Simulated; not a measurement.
# Run report: CH$_{2}$BCl$_{2}$F, geometry relaxation (part 1 of 2)

System: CH$_{2}$BCl$_{2}$F.
Method: HF/STO-3G, RHF.

The geometry comes from this level: PBE0-D4/def2-TZVP. Figures and captions count atoms from 1; the log counts them from 0 in places.

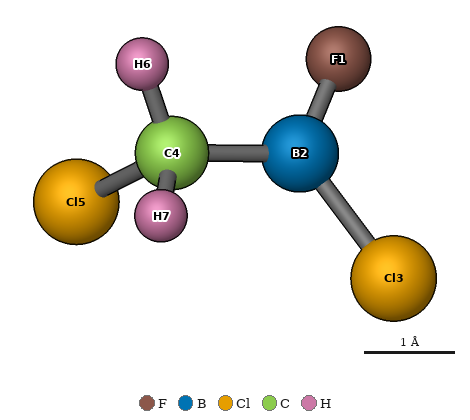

**Figure 1.** The input geometry (ball-and-stick view, seen at a tilt; atoms are numbered from 1 in the order of the input).

## Input
```yaml
crystal:
  periodic: [false, false, false]
  atoms:
    - {symbol: F, position_ang: [1.449400, -0.768200, 1.018700]}
    - {symbol: B, position_ang: [0.354900, -0.746900, 0.290100]}
    - {symbol: Cl, position_ang: [-0.248500, -2.263700, -0.333500]}
    - {symbol: C, position_ang: [-0.356700, 0.616100, -0.021200]}
    - {symbol: Cl, position_ang: [0.484700, 1.203800, -1.493400]}
    - {symbol: H, position_ang: [-0.209600, 1.364300, 0.756900]}
    - {symbol: H, position_ang: [-1.413000, 0.526600, -0.263300]}
basis:
  gaussian:
    orbitals: STO-3G
hamiltonian:
  xc: hf
output: {orbitals: {seedname: orbitals}}
relax:
  f_tol: 0.002
total_charge: 0
```

Hardware: 1 thread of Intel Xeon (Granite Rapids), 16 GiB of memory available, shared host.

Command:
```bash
dft run job.yaml --threads 1 --pin off --max-ram 3480MiB --events-out events.jsonl --progress --plain --runs-dir runs
```

## The program's output
```
The last accepted step is kept in runs//last_step.txt (removed where the run ends without a failure and the disk answers)
Functional definition: HF
  name "HF"
  exchange = exact_x
  correlation = 0
483 factors; integrals over basis functions are off by at most 1.3e-5 eV
mean field evaluation 1: about -29119.2645 eV, gradient 3.0e1 eV
mean field evaluation 2: about -29119.3682 eV, gradient 3.0e1 eV
mean field evaluation 4: about -29123.0702 eV, gradient 1.6e0 eV
mean field evaluation 8: about -29123.0829 eV, gradient 2.8e-4 eV
mean field -29123.08291621 eV, -1070.2535568361 hartree, gradient 1.8e-5 eV, S^2 0.000000; 0 other end points of the search recorded, 0 dependent functions left out
the calculation of the forces begins
reference -29123.08291621 eV, -1070.2535568361 hartree; 28, 28 occupied and 7, 7 virtual orbitals, 483 factors
relax step   1: F+E_penalty+E_count = -29123.08291621 eV  Δ(F+E_penalty+E_count) = +0.000e0 eV  max|allowed force component| = 2.017e0 eV/Å  Δτ_max = 0.0000 Å  (25 SCF iters, accepted)
these checks for a lower state are left out or cut short: starts, cluster_reference, orbital_swaps, neighbouring_geometries, increment
483 factors; integrals over basis functions are off by at most 1.3e-5 eV
mean field evaluation 16: about -29123.1570 eV, gradient 2.6e-4 eV
mean field -29123.15703444 eV, -1070.2562806309 hartree, gradient 2.5e-5 eV, S^2 0.000000; 0 other end points of the search recorded, 0 dependent functions left out
[... from here on the field's lines of each further geometry are left out, up to the last ...]
relax step   2: F+E_penalty+E_count = -29123.15703444 eV  Δ(F+E_penalty+E_count) = -7.412e-2 eV  max|allowed force component| = 9.643e-1 eV/Å  Δτ_max = 0.0521 Å  (23 SCF iters, accepted)
relax step   3: F+E_penalty+E_count = -29123.14092074 eV  Δ(F+E_penalty+E_count) = +1.611e-2 eV  max|allowed force component| = 6.733e-1 eV/Å  Δτ_max = 0.0923 Å  (30 SCF iters, rejected (line search))
relax step   4: F+E_penalty+E_count = -29123.17151776 eV  Δ(F+E_penalty+E_count) = -1.448e-2 eV  max|allowed force component| = 1.417e-1 eV/Å  Δτ_max = 0.0450 Å  (23 SCF iters, accepted)
relax step   5: F+E_penalty+E_count = -29123.17241023 eV  Δ(F+E_penalty+E_count) = -8.925e-4 eV  max|allowed force component| = 6.012e-2 eV/Å  Δτ_max = 0.0183 Å  (24 SCF iters, accepted)
relax step   6: F+E_penalty+E_count = -29123.17270569 eV  Δ(F+E_penalty+E_count) = -2.955e-4 eV  max|allowed force component| = 2.547e-2 eV/Å  Δτ_max = 0.0094 Å  (24 SCF iters, accepted)
relax step   7: F+E_penalty+E_count = -29123.17293174 eV  Δ(F+E_penalty+E_count) = -2.260e-4 eV  max|allowed force component| = 1.905e-2 eV/Å  Δτ_max = 0.0166 Å  (24 SCF iters, accepted)
relax step   8: F+E_penalty+E_count = -29123.17324198 eV  Δ(F+E_penalty+E_count) = -3.102e-4 eV  max|allowed force component| = 1.285e-1 eV/Å  Δτ_max = 0.0803 Å  (30 SCF iters, accepted)
relax step   9: F+E_penalty+E_count = -29123.17342121 eV  Δ(F+E_penalty+E_count) = -1.792e-4 eV  max|allowed force component| = 8.902e-2 eV/Å  Δτ_max = 0.0118 Å  (24 SCF iters, accepted)
relax step  10: F+E_penalty+E_count = -29123.17373681 eV  Δ(F+E_penalty+E_count) = -3.156e-4 eV  max|allowed force component| = 3.244e-2 eV/Å  Δτ_max = 0.0191 Å  (24 SCF iters, accepted)
relax step  11: F+E_penalty+E_count = -29123.17387111 eV  Δ(F+E_penalty+E_count) = -1.343e-4 eV  max|allowed force component| = 3.577e-2 eV/Å  Δτ_max = 0.0256 Å  (23 SCF iters, accepted)
relax step  12: F+E_penalty+E_count = -29123.16642086 eV  Δ(F+E_penalty+E_count) = +7.450e-3 eV  max|allowed force component| = 4.721e-1 eV/Å  Δτ_max = 0.1896 Å  (29 SCF iters, rejected (line search))
relax step  13: F+E_penalty+E_count = -29123.17352969 eV  Δ(F+E_penalty+E_count) = +3.414e-4 eV  max|allowed force component| = 1.007e-1 eV/Å  Δτ_max = 0.0105 Å  (25 SCF iters, rejected (line search))
relax step  14: F+E_penalty+E_count = -29123.17393135 eV  Δ(F+E_penalty+E_count) = -6.025e-5 eV  max|allowed force component| = 6.204e-3 eV/Å  Δτ_max = 0.0051 Å  (25 SCF iters, accepted)
relax step  15: F+E_penalty+E_count = -29123.17386467 eV  Δ(F+E_penalty+E_count) = +6.668e-5 eV  max|allowed force component| = 1.248e-1 eV/Å  Δτ_max = 0.0986 Å  (30 SCF iters, rejected (line search))
relax step  16: F+E_penalty+E_count = -29123.17419405 eV  Δ(F+E_penalty+E_count) = -2.627e-4 eV  max|allowed force component| = 5.214e-2 eV/Å  Δτ_max = 0.0483 Å  (23 SCF iters, accepted)
relax step  17: F+E_penalty+E_count = -29123.17428546 eV  Δ(F+E_penalty+E_count) = -9.141e-5 eV  max|allowed force component| = 8.268e-2 eV/Å  Δτ_max = 0.0492 Å  (23 SCF iters, accepted)
relax step  18: F+E_penalty+E_count = -29123.17479076 eV  Δ(F+E_penalty+E_count) = -5.053e-4 eV  max|allowed force component| = 1.047e-1 eV/Å  Δτ_max = 0.0390 Å  (23 SCF iters, accepted)
relax step  19: F+E_penalty+E_count = -29123.17527110 eV  Δ(F+E_penalty+E_count) = -4.803e-4 eV  max|allowed force component| = 1.170e-1 eV/Å  Δτ_max = 0.0252 Å  (23 SCF iters, accepted)
relax step  20: F+E_penalty+E_count = -29123.17447586 eV  Δ(F+E_penalty+E_count) = +7.952e-4 eV  max|allowed force component| = 5.014e-1 eV/Å  Δτ_max = 0.1543 Å  (29 SCF iters, rejected (line search))
relax step  21: F+E_penalty+E_count = -29123.17622068 eV  Δ(F+E_penalty+E_count) = -9.496e-4 eV  max|allowed force component| = 2.278e-1 eV/Å  Δτ_max = 0.0772 Å  (23 SCF iters, accepted)
relax step  22: F+E_penalty+E_count = -29123.18098364 eV  Δ(F+E_penalty+E_count) = -4.763e-3 eV  max|allowed force component| = 8.796e-2 eV/Å  Δτ_max = 0.0823 Å  (30 SCF iters, accepted)
relax step  23: F+E_penalty+E_count = -29123.17664210 eV  Δ(F+E_penalty+E_count) = +4.342e-3 eV  max|allowed force component| = 7.263e-1 eV/Å  Δτ_max = 0.1259 Å  (29 SCF iters, rejected (line search))
relax step  24: F+E_penalty+E_count = -29123.18425881 eV  Δ(F+E_penalty+E_count) = -3.275e-3 eV  max|allowed force component| = 1.217e-1 eV/Å  Δτ_max = 0.0629 Å  (23 SCF iters, accepted)
relax step  25: F+E_penalty+E_count = -29123.18635897 eV  Δ(F+E_penalty+E_count) = -2.100e-3 eV  max|allowed force component| = 2.518e-1 eV/Å  Δτ_max = 0.0625 Å  (23 SCF iters, accepted)
relax step  26: F+E_penalty+E_count = -29123.19015764 eV  Δ(F+E_penalty+E_count) = -3.799e-3 eV  max|allowed force component| = 4.784e-1 eV/Å  Δτ_max = 0.0904 Å  (29 SCF iters, accepted)
relax step  27: F+E_penalty+E_count = -29123.20388253 eV  Δ(F+E_penalty+E_count) = -1.372e-2 eV  max|allowed force component| = 1.119e-1 eV/Å  Δτ_max = 0.1424 Å  (29 SCF iters, accepted)
relax step  28: F+E_penalty+E_count = -29123.20427210 eV  Δ(F+E_penalty+E_count) = -3.896e-4 eV  max|allowed force component| = 3.297e-1 eV/Å  Δτ_max = 0.2000 Å  (29 SCF iters, accepted)
relax step  29: F+E_penalty+E_count = -29123.21587387 eV  Δ(F+E_penalty+E_count) = -1.160e-2 eV  max|allowed force component| = 2.015e-1 eV/Å  Δτ_max = 0.0467 Å  (23 SCF iters, accepted)
relax step  30: F+E_penalty+E_count = -29123.22119210 eV  Δ(F+E_penalty+E_count) = -5.318e-3 eV  max|allowed force component| = 2.476e-2 eV/Å  Δτ_max = 0.0871 Å  (29 SCF iters, accepted)
relax step  31: F+E_penalty+E_count = -29123.21705583 eV  Δ(F+E_penalty+E_count) = +4.136e-3 eV  max|allowed force component| = 6.489e-1 eV/Å  Δτ_max = 0.1103 Å  (29 SCF iters, rejected (line search))
relax step  32: F+E_penalty+E_count = -29123.22225146 eV  Δ(F+E_penalty+E_count) = -1.059e-3 eV  max|allowed force component| = 2.707e-2 eV/Å  Δτ_max = 0.0479 Å  (23 SCF iters, accepted)
relax step  33: F+E_penalty+E_count = -29123.22233972 eV  Δ(F+E_penalty+E_count) = -8.826e-5 eV  max|allowed force component| = 9.811e-2 eV/Å  Δτ_max = 0.0678 Å  (23 SCF iters, accepted)
relax step  34: F+E_penalty+E_count = -29123.22060808 eV  Δ(F+E_penalty+E_count) = +1.732e-3 eV  max|allowed force component| = 1.740e-1 eV/Å  Δτ_max = 0.0330 Å  (23 SCF iters, rejected (line search))
relax step  35: F+E_penalty+E_count = -29123.22275009 eV  Δ(F+E_penalty+E_count) = -4.104e-4 eV  max|allowed force component| = 5.324e-3 eV/Å  Δτ_max = 0.0074 Å  (25 SCF iters, accepted)
relax step  36: F+E_penalty+E_count = -29123.22275337 eV  Δ(F+E_penalty+E_count) = -3.281e-6 eV  max|allowed force component| = 2.986e-3 eV/Å  Δτ_max = 0.0033 Å  (25 SCF iters, accepted)
relax step  37: F+E_penalty+E_count = -29123.16490243 eV  Δ(F+E_penalty+E_count) = +5.785e-2 eV  max|allowed force component| = 1.953e0 eV/Å  Δτ_max = 0.0311 Å  (24 SCF iters, rejected (line search))
the calculation of the forces begins
reference -29123.22275406 eV, -1070.2586957823 hartree; 28, 28 occupied and 7, 7 virtual orbitals, 484 factors
relax step  38: F+E_penalty+E_count = -29123.22275406 eV  Δ(F+E_penalty+E_count) = -6.905e-7 eV  max|allowed force component| = 3.541e-4 eV/Å  Δτ_max = 0.0007 Å  (25 SCF iters, accepted)
484 factors; integrals over basis functions are off by at most 1.7e-5 eV
mean field evaluation 288: about -29123.2228 eV, gradient 2.4e-5 eV
```

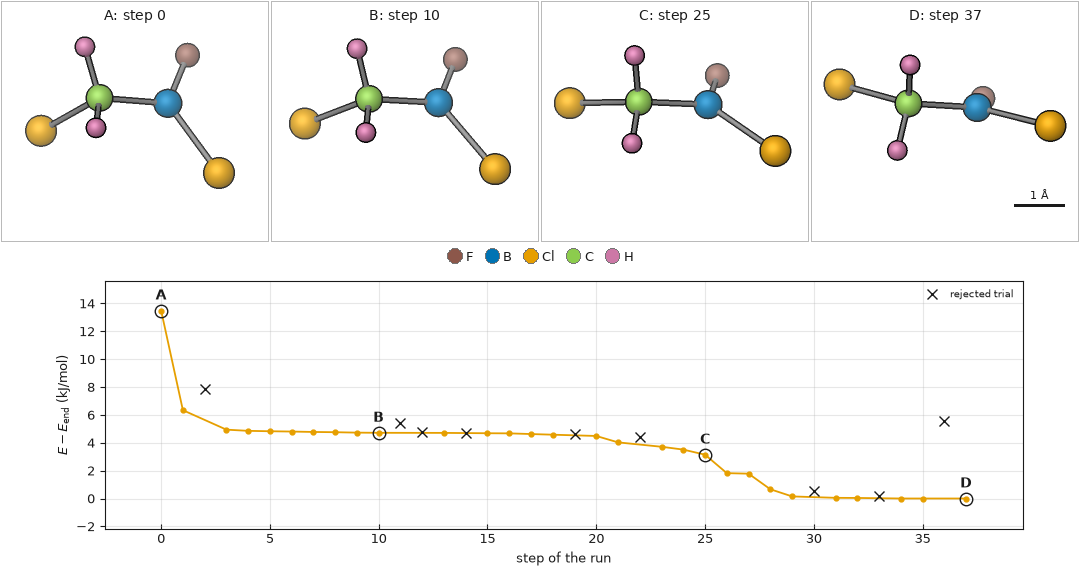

**Figure 2.** Frames of the relaxation (ball-and-stick view, seen at a tilt) above the curves, on which the letters mark them (the first geometry is step 0 here and step 1 in the log).

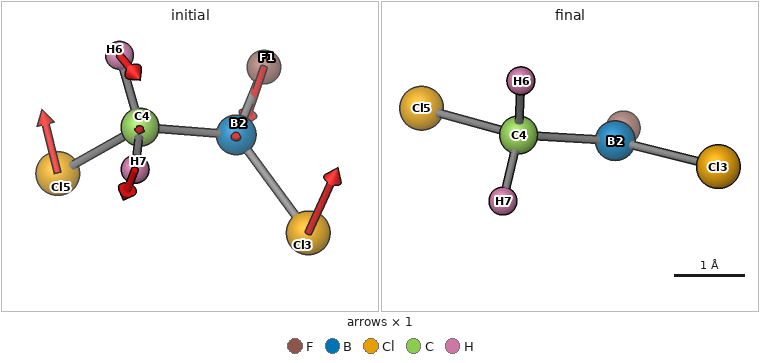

**Figure 3.** Before (left) and after (right) the relaxation, at one scale (ball-and-stick view, seen at a tilt). The red arrows give the displacements, at true length. Over 37 geometry steps the energy falls by 13.5 kJ/mol. The largest force component goes from 2 to 0.00035 eV/Å. The line search rejected the trial steps at points 2, 11, 12, 14, 19, 22, 30, 33 and more (counted from 0) and went back. The atom that moves furthest after the best rigid fit is Cl3 (1.25 Å). Largest moves by element: Cl 1.25 Å, F 1.08 Å, H 0.69 Å, B 0.13 Å, C 0.13 Å. Among the contacts that change: B2–Cl3 1.747 → 1.797 Å, F1–B2 1.315 → 1.282 Å, B2–C4 1.569 → 1.591 Å, C4–Cl5 1.795 → 1.815 Å. Among the angles that change: B2–C4–Cl5 103.6° → 112.0°, Cl3–B2–C4 121.8° → 117.5°, F1–B2–C4 120.1° → 123.7°. (Atoms are counted from 1 in the order of the input.)

```
mean field -29123.22275406 eV, -1070.2586957823 hartree, gradient 2.4e-5 eV, S^2 0.000000; 1 other end points of the search recorded, 0 dependent functions left out
the calculation of the forces begins
reference -29123.22275406 eV, -1070.2586957823 hartree; 28, 28 occupied and 7, 7 virtual orbitals, 484 factors
Total energy: -29123.22275406 eV, -1070.2586957823 hartree
Atom 0 at     1.681524    -0.952164     0.038846 Å, force     0.000042     0.000074     0.000004 eV/Å
Atom 1 at     0.420350    -0.780852     0.195904 Å, force     0.000037    -0.000354     0.000150 eV/Å
Atom 2 at    -0.563335    -2.137076     0.846877 Å, force     0.000004     0.000058    -0.000096 eV/Å
Atom 3 at    -0.337665     0.573068    -0.153478 Å, force    -0.000012     0.000086     0.000024 eV/Å
Atom 4 at     0.792473     1.838819    -0.796808 Å, force     0.000035     0.000075    -0.000092 eV/Å
Atom 5 at    -0.825115     0.985263     0.729995 Å, force    -0.000017     0.000066     0.000056 eV/Å
Atom 6 at    -1.107032     0.404942    -0.907037 Å, force    -0.000088    -0.000005    -0.000047 eV/Å
Dipole moment:    -0.123097    -0.005091     0.022829 e Å
```

## Trajectory as extended XYZ (Å, eV, eV/Å), 29 of the 38 frames kept, from step=1 to step=38
```
7
Properties=species:S:1:pos:R:3:forces:R:3 step=1 energy=-29123.08292
F     1.4494   -0.7682    1.0187   -1.1690   0.0192  -0.8057
B     0.3549   -0.7469    0.2901    2.0169   0.4754   1.7266
Cl   -0.2485   -2.2637   -0.3335   -0.5407  -1.1407  -0.5376
C    -0.3567    0.6161   -0.0212   -0.6567   0.2038   0.4335
Cl    0.4847    1.2038   -1.4934    0.4518   0.4812  -0.9100
H    -0.2096    1.3643    0.7569   -0.0944  -0.0614  -0.0055
H    -1.4130    0.5266   -0.2633   -0.0079   0.0225   0.0987
7
Properties=species:S:1:pos:R:3:forces:R:3 step=2 energy=-29123.15703
F     1.4525   -0.7806    1.0210   -0.5291  -0.0375  -0.2166
B     0.3614   -0.7570    0.3208    0.9643   0.3878   0.3709
Cl   -0.2604   -2.2848   -0.3303   -0.2716  -0.4752  -0.1516
C    -0.3483    0.6193   -0.0304   -0.2192   0.0252   0.1573
Cl    0.4839    1.2488   -1.5198    0.0310   0.0698  -0.0925
H    -0.2214    1.3648    0.7523    0.0336   0.0468  -0.0068
H    -1.4065    0.5216   -0.2593   -0.0090  -0.0169  -0.0606
7
Properties=species:S:1:pos:R:3:forces:R:3 step=4 energy=-29123.17152
F     1.4518   -0.7917    1.0274    0.0311  -0.0293  -0.0086
B     0.3844   -0.7574    0.3118   -0.0178   0.1417   0.0390
Cl   -0.2853   -2.3001   -0.3047   -0.0251  -0.0461  -0.0292
C    -0.3414    0.6199   -0.0370    0.0282  -0.0042  -0.0727
Cl    0.4776    1.2931   -1.5241   -0.0563  -0.0496   0.1066
H    -0.2284    1.3617    0.7521    0.0276   0.0125   0.0006
H    -1.3974    0.5064   -0.2713    0.0123  -0.0251  -0.0357
7
Properties=species:S:1:pos:R:3:forces:R:3 step=5 energy=-29123.17241
F     1.4629   -0.7946    1.0131    0.0097   0.0063  -0.0105
B     0.3858   -0.7542    0.3123   -0.0058   0.0601   0.0374
Cl   -0.2954   -2.2980   -0.2949   -0.0163  -0.0099  -0.0149
C    -0.3427    0.6212   -0.0352    0.0499  -0.0468  -0.0443
Cl    0.4857    1.2947   -1.5145   -0.0287  -0.0141   0.0473
H    -0.2407    1.3648    0.7535    0.0214   0.0030   0.0144
H    -1.3944    0.4981   -0.2801   -0.0303   0.0013  -0.0294
7
Properties=species:S:1:pos:R:3:forces:R:3 step=6 energy=-29123.17271
F     1.4687   -0.7940    1.0058   -0.0036   0.0137  -0.0063
B     0.3861   -0.7528    0.3135   -0.0007  -0.0008   0.0075
Cl   -0.3006   -2.2969   -0.2896   -0.0048   0.0037   0.0016
C    -0.3436    0.6205   -0.0349    0.0255  -0.0237  -0.0158
Cl    0.4893    1.2961   -1.5092   -0.0028   0.0031   0.0089
H    -0.2448    1.3635    0.7549    0.0033   0.0001   0.0094
H    -1.3939    0.4957   -0.2861   -0.0168   0.0040  -0.0054
7
Properties=species:S:1:pos:R:3:forces:R:3 step=8 energy=-29123.17324
F     1.5107   -0.7829    0.9334   -0.1285  -0.0067  -0.0740
B     0.3883   -0.7548    0.3027    0.0921  -0.0653   0.0468
Cl   -0.3471   -2.3134   -0.2063    0.0352   0.0725   0.0268
C    -0.3473    0.6154   -0.0444   -0.0126   0.0271   0.0226
Cl    0.5318    1.3461   -1.4647   -0.0138  -0.0045   0.0133
H    -0.2881    1.3368    0.7712   -0.0120  -0.0300  -0.0426
H    -1.3871    0.4848   -0.3376    0.0396   0.0069   0.0071
```

Timing: the run behind this (7 atoms in its input) needed 23 s (wall time) on one thread of Intel Xeon 6975P-C (Granite Rapids). The machine was shared, and the program was a development build.
